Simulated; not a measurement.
C2H8OSi2 (SMILES CC(=O)[SiH2][SiH3])

Input file:

```
crystal:
  periodic: [false, false, false]
  atoms:
    - {symbol: C, position_ang: [-2.085865, 0.282136, 0.462179]}
    - {symbol: C, position_ang: [-0.961819, 0.789996, -0.395290]}
    - {symbol: O, position_ang: [-1.140365, 1.197325, -1.518563]}
    - {symbol: Si, position_ang: [0.852329, 0.744208, 0.288756]}
    - {symbol: Si, position_ang: [1.844020, -1.226859, -0.490157]}
    - {symbol: H, position_ang: [-2.173817, 0.908048, 1.355793]}
    - {symbol: H, position_ang: [-1.859274, -0.730137, 0.812442]}
    - {symbol: H, position_ang: [-3.024629, 0.287833, -0.092803]}
    - {symbol: H, position_ang: [0.856838, 0.749295, 1.779503]}
    - {symbol: H, position_ang: [1.561117, 1.945359, -0.219337]}
    - {symbol: H, position_ang: [1.843035, -1.243555, -1.975754]}
    - {symbol: H, position_ang: [1.066092, -2.394827, 0.006351]}
    - {symbol: H, position_ang: [3.242739, -1.343521, 0.001781]}
basis:
  gaussian: {orbitals: def2-TZVPP}
hamiltonian: {xc: pbe0, dispersion: d4}
output: {orbitals: {seedname: orbitals}}
```

Command:

```sh
dft run in.yaml --threads 4 --pin off --events-out ev --progress --plain --max-ram 10444MiB
```

Geometry: PBE0-D4/def2-TZVP.

Theory: RKS PBE0-D4/def2-TZVPP.

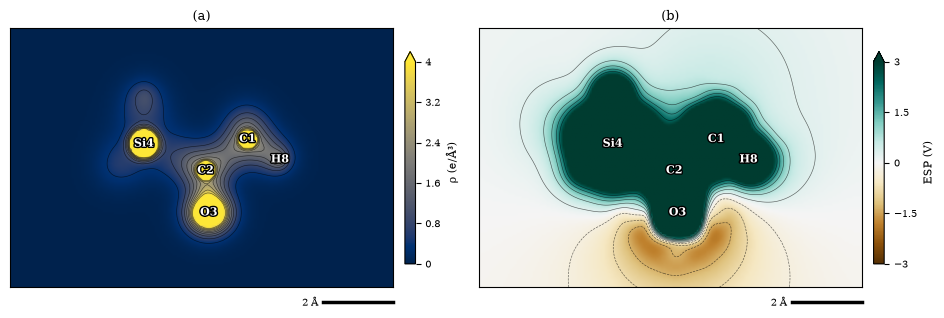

Figure 1. (a) electron density; (b) molecular electrostatic potential on the plane of atoms C2, C1 and H8.

**Describe what can be read from this map.**

- Atoms in the plane: C, O, Si and H.
- C–O (1.21 Å): ρ is about 3.4 e/Å³ halfway.
- C–C (1.50 Å): the density is about 1.8 e/Å³ at the midpoint.
- C–Si (1.94 Å): ρ at the midpoint is about 0.9 e/Å³.
- C–H (1.09 Å): the density is about 2 e/Å³ at the midpoint.
- In this plane, outside the dense part of the molecule, the potential is most negative (−1.9 V) near O3.

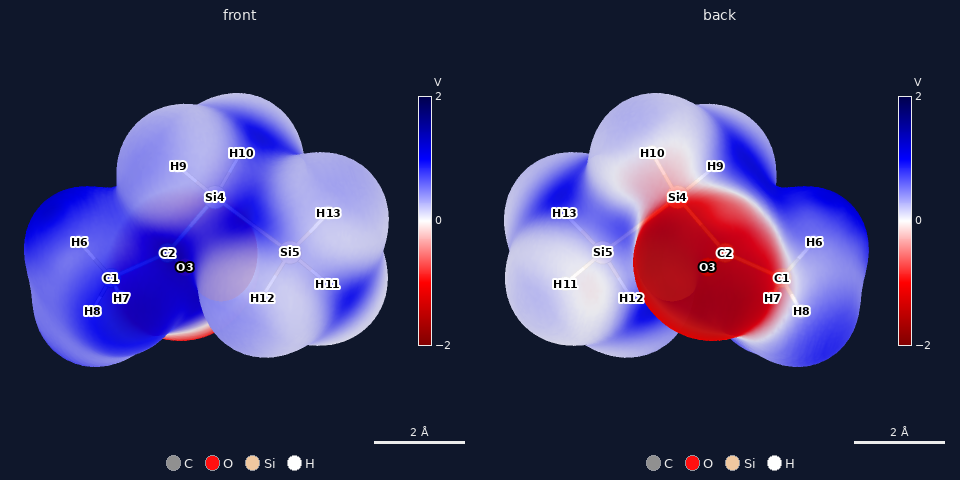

Figure 2. The molecular electrostatic potential painted on the density surface at 0.002 e/bohr³, seen from the front and from behind; the colour scale runs from red (negative) to blue (positive).

**Describe the electrostatic potential map.**

The most negative region (about −1.5 V) lies over O3, the most positive (about +1.2 V) over Si4, H6 and H7. O3 is a likely acceptor of a hydrogen bond.

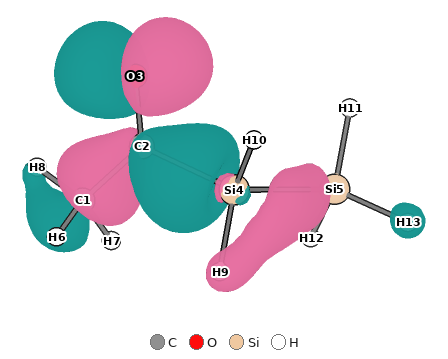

Figure 3. One frontier orbital at ±0.1 Å⁻³ᐟ² (teal and pink are the two phases), seen from one side.

**Which orbital is it: HOMO or LUMO?**

The HOMO, at −6.89 eV. It lies mainly on O3 (about 45 %), C2 (about 15 %), Si4 (about 15 %) and C1 (about 10 %).

The PBE0-D4/def2-TZVPP single point behind this (13 atoms in its input) took 3 s of wall time on 4 threads of Arm Neoverse V2. The host was shared with other jobs. The program was a development build.
